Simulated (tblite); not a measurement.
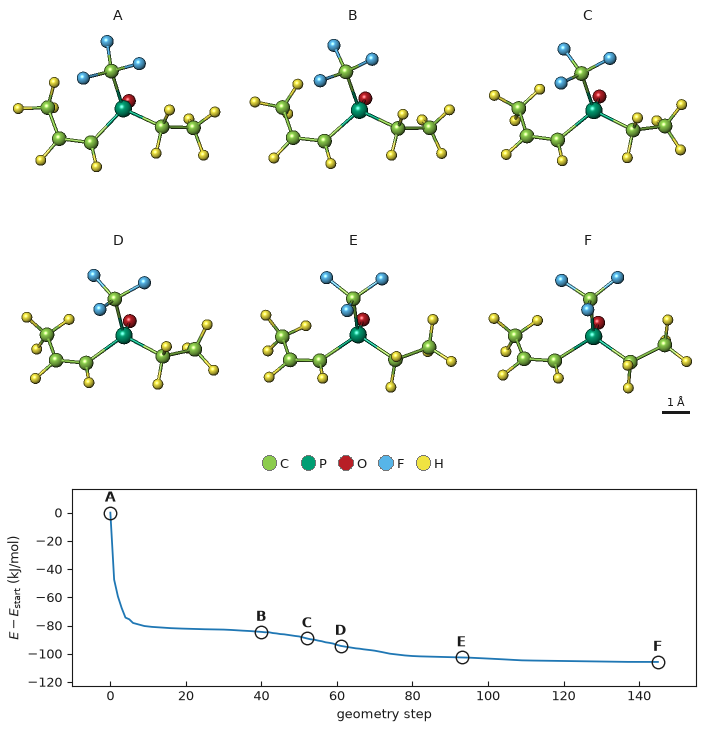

Frames of a relaxation of C6H10F3OP, marked on the history of the run. A ball-and-stick model, seen at a tilt.

Theory: GFN2-xTB geometry optimisation, gas phase in tblite 0.8.0. 

Question: What happens along the run?

Answer: The largest move after the best rigid fit is that of an F atom, 1.47 Å. Largest moves by element: F 1.47 Å, H 1.31 Å, C 0.46 Å, P 0.14 Å, O 0.13 Å. Among the contacts that change: C–P 1.811 → 1.898 Å, C–F 1.395 → 1.336 Å, C–H 1.132 → 1.090 Å, C–F 1.378 → 1.339 Å. Among the angles between lasting bonds that change: C–P–O 109.2° → 120.6°, C–P–C 110.8° → 100.1°, P–C–H 121.9° → 113.8°. Among other motions, groups turn about C–C by about 55°, C–P by about 55°, C–P by about 50°. Over 145 geometry steps the energy falls by 105.8 kJ/mol. From step 0 to 40: an H atom moves most (0.44 Å), energy −84.5 kJ/mol. From step 40 to 52: an H atom moves most (0.56 Å), energy −4.60 kJ/mol. From step 52 to 61: an H atom moves most (0.43 Å), energy −5.32 kJ/mol. From step 61 to 93: an H atom moves most (0.52 Å), energy −8.16 kJ/mol. From step 93 to 145: an H atom moves most (0.51 Å), energy −3.22 kJ/mol.

```csv
step,"E − E(0), kJ/mol"
0,0.00
1,-47.50
2,-59.40
3,-67.63
4,-74.40
5,-75.59
6,-78.19
7,-78.92
8,-79.69
9,-80.36
10,-80.71
17,-82.00
24,-82.60
31,-83.00
38,-84.12
46,-86.24
53,-89.76
60,-93.76
67,-96.85
74,-99.97
81,-101.77
88,-102.31
95,-102.78
102,-103.71
109,-104.69
117,-105.05
124,-105.39
131,-105.61
138,-105.80
145,-105.83
```

Cost: the GFN2-xTB geometry optimisation behind this (21 atoms in its input) took 1.1 s of wall time on one thread of Arm Neoverse V2, with a peak memory of 0.18 GiB. The host was shared with other jobs.
